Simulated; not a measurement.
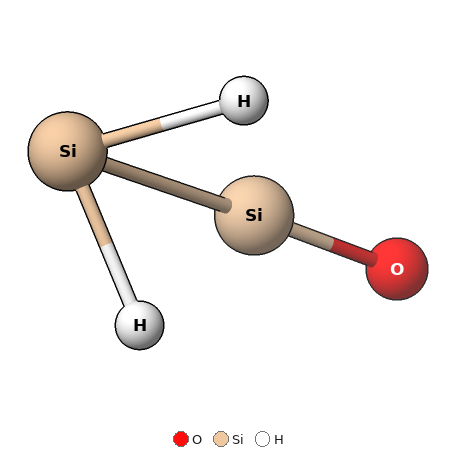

The geometry was computed by an optimisation with PBE-D4/def2-SVP. No frequency run is at hand to confirm it as a minimum. Level of theory: RKS PBE-D4/def2-SVP.

Computed properties:

The species is H2OSi2.
- dipole moment: 2.30 D

The run behind this (5 atoms in its input) took 5.5 s of wall time on 2 threads of Arm Neoverse V2. The host was shared, so the time is rough. The program was a development build.
